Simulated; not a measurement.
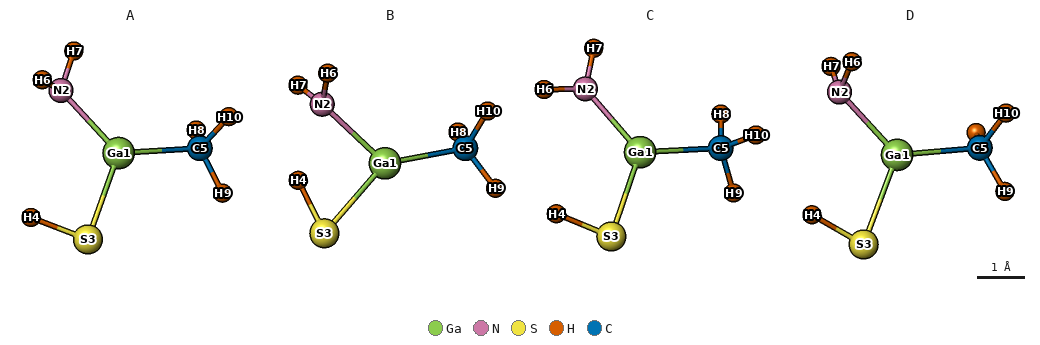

4 geometries from one relaxation of CH6GaNS (started from a transition state, displaced along its imaginary mode), in shuffled order. The picture is a ball-and-stick view, seen at a tilt.

The calculation used an electronic-structure code, RKS PBE0-D4/def2-TZVP. Set-up: force threshold 0.005 eV/Å; at most 200 steps.

Put them in the order of the run, from the start to the converged end.

B, D, A, C. They are steps 0, 5, 9, 37, at +102.2 kJ/mol, +32.3 kJ/mol, +8.78 kJ/mol relative to the last. The energy falls by 102.2 kJ/mol in 31 accepted moves (37 points after the start). Largest force component: 3.1 eV/Å at the start, 0.0044 eV/Å at the end. The line search rejected the trial steps at points 22, 23, 26, 31, 33, 36 of the run. The forces were under the threshold at step 16, but the run went on from there. The largest move after the best rigid fit is that of H6, 1.18 Å. By element the largest moves are H 1.18 Å, S 0.66 Å, N 0.47 Å, Ga 0.27 Å, C 0.10 Å. Among the contacts that change: Ga1–N2 1.902 → 1.815 Å, S3–H4 1.280 → 1.343 Å, Ga1–S3 2.176 → 2.214 Å. Among the angles between lasting bonds that change: N2–Ga1–S3 88.1° → 116.5°, Ga1–S3–H4 69.5° → 94.8°, S3–Ga1–C5 144.8° → 120.4°. Groups turn about Ga1–C5 by about 40°.

Time and hardware: the PBE0-D4/def2-TZVP run behind this (10 atoms in its input) took 3.9 min of wall time on 4 threads of Intel Xeon at 2.5 GHz. Command: `dft run in.yaml --threads 4 --pin off --events-out ev --progress --plain --max-ram 9574MiB`. The host was shared with other jobs. The program was a development build.
